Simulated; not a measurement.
# AlH4NO2: the cost of one run

The runs use an electronic-structure code, Gaussian basis; PBE0-D4/def2-TZVP structures, single points in def2-TZVPP, no counterpoise correction.

Levels: SPW92, PBE-D4, BLYP-D4, r2SCAN-D4, B97M-V, PBE0-D4, B3LYP-D4, r2SCAN0-D4, BHLYP-D4, CAM-B3LYP-D4, wB97X-V, wB97M-V, B2PLYP, PBE-QIDH, RPA on PBE, Hartree-Fock, MP2, CCSD, CCSD(T).

Correlated methods freeze the cores. Filled d shells of the heavier atoms are correlated. B3LYP uses VWN-RPA correlation. B2PLYP carries no dispersion term here.

94 further runs of the same task are left out: 94 set aside as unsound or not needed.

### 1 The starting structure

The complex: 12 atoms, charge 0, spin multiplicity 1.

Atoms are counted from 1 here; the program's logs count them from 0.

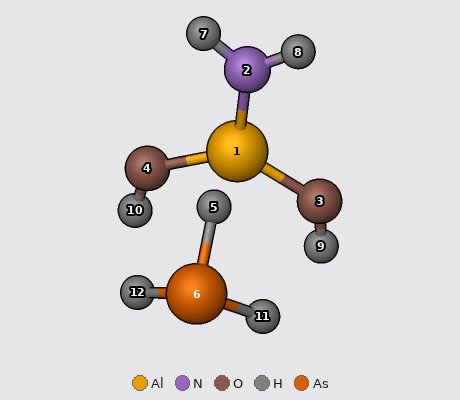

The starting geometry (aluminium amber, nitrogen purple, oxygen brown, hydrogen grey, arsenic orange); atoms are numbered from 1 in the order of the file.

As a file:

```xyz
12

Al    0.1867   -0.7866   -0.5425
N     1.9271   -0.5338   -0.5080
O    -0.4779   -1.7912    0.6523
O    -0.6711   -0.1199   -1.8458
H     0.5249    1.4250    0.9144
As   -0.7145    2.1210    1.4737
H     2.4399   -0.0080   -1.1948
H     2.5454   -0.9265    0.1810
H    -1.4046   -2.0025    0.7321
H    -1.6129   -0.1984   -1.9743
H    -1.2987    0.8064    1.9689
H    -1.4443    2.0146    0.1431
```

Its parts: AlH4NO2 holds atoms 1, 2, 3, 4, 7, 8, 9, 10; AsH3 holds atoms 5, 6, 11, 12. Each part counts its atoms afresh in its own runs.

### 2 Relaxing AlH4NO2 alone

relax-a/in.yaml reads:

```yaml
crystal:
  periodic: [false, false, false]
  atoms:
    - {symbol: Al, position_ang: [0.186671, -0.786601, -0.542531]}
    - {symbol: N, position_ang: [1.927143, -0.533812, -0.507980]}
    - {symbol: O, position_ang: [-0.477923, -1.791186, 0.652337]}
    - {symbol: O, position_ang: [-0.671104, -0.119928, -1.845847]}
    - {symbol: H, position_ang: [2.439914, -0.008024, -1.194782]}
    - {symbol: H, position_ang: [2.545415, -0.926526, 0.180969]}
    - {symbol: H, position_ang: [-1.404584, -2.002478, 0.732127]}
    - {symbol: H, position_ang: [-1.612942, -0.198369, -1.974292]}
basis:
  gaussian: {orbitals: def2-TZVP}
hamiltonian: {xc: pbe0, dispersion: d4}
relax: {f_tol: 0.005, max_steps: 200}
```

Run with:

```console
dft run in.yaml --threads 8 --pin off --events-out ev --progress --plain --max-ram 19148MiB
```

**Question.** How long does this run take on 8 threads of Intel Xeon at 2.50GHz, shared host, and how much memory does it need?

About 26 s, with a peak of 0.6 GiB.
